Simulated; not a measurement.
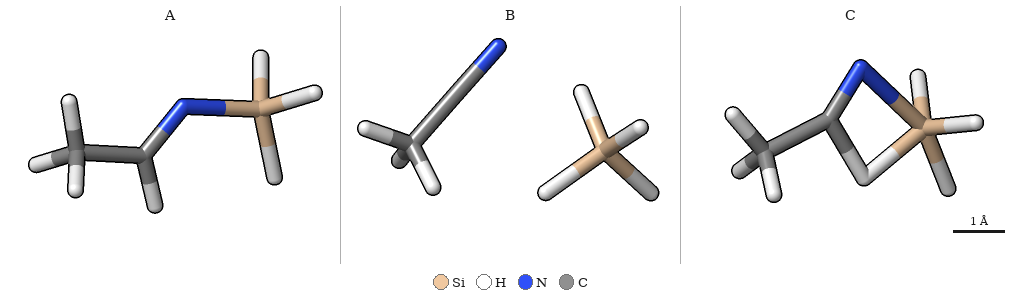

Three geometries of C2H7NSi: a saddle point and the two minima that it joins, in shuffled order. A stick model, seen at a tilt. Sticks join atoms that are closer than about 1.2 times the sum of their covalent radii (a little more with hydrogen).

Stationary points at PBE0-D4/def2-TZVP, single-point energies with CCSD(T)/CBS, CAM-B3LYP-D4, r2SCAN0-D4, CCSD(T) (def2-TZVPP where no basis is named). The energies are electronic, without zero-point or thermal terms, and both ends are the minima reached downhill from the saddle, with any fragments still in contact. CCSD(T)/CBS stands for a frozen-core estimate: MP2 correlation extrapolated from def2-TZVPP and def2-QZVPP, CCSD(T) minus MP2 from the smaller set.

Which frame is the transition state, what reaction does it lead through, and what barrier is to be expected?

Answer. Frame C is the saddle point. Counted by bonded pieces, B holds C₂H₃N + SiH₄ and A holds C₂H₇NSi. From B over the saddle to A, bonds form: N–Si (3.53 → 2.05 → 1.74 Å), C–H (3.10 → 1.48 → 1.11 Å). A bond breaks: H–Si (1.49 → 1.64 → 2.86 Å). The saddle has one imaginary mode, 825i cm⁻¹. With CCSD(T)/CBS the barrier is 53.8 kcal/mol from B and 70.7 kcal/mol from A, and A lies 16.9 kcal/mol below B.

```
       level  barrier from B (kcal/mol)  barrier from A (kcal/mol)  A less B (kcal/mol)
 CCSD(T)/CBS                       53.8                       70.7                −16.9
CAM-B3LYP-D4                       54.7                       73.4                −18.7
  r2SCAN0-D4                       48.8                       70.3                −21.5
     CCSD(T)                       55.4                       70.3                −14.9
```

Against CCSD(T)/CBS, CAM-B3LYP-D4 comes closest on the barrier from B (+0.9 kcal/mol) and r2SCAN0-D4 misses most (−5.0 kcal/mol).

Limits of the set-up: the start holds two separate molecules, 3.0 Å apart at their closest, whose relative position is a soft coordinate.

Wall-clock times with 11 atoms in the input, where recorded: CAM-B3LYP-D4/def2-TZVPP (3 runs), 2 to 2.5 s each; r2SCAN0-D4/def2-TZVPP (3 runs), 3.1 to 4.6 s each; CCSD(T)/def2-TZVPP (3 runs), 69 to 81 s each; PBE0-D4/def2-TZVP vibrational analysis (3 runs), 91 s to 1.7 min each. They ran on 4 threads of Arm Neoverse V2. Launch command: `dft run in.yaml --threads 4 --pin off --events-out ev --progress --plain --max-ram 9574MiB`. Each time covers all that its run computed. The hosts were shared, so the times are rough. The program was a development build.
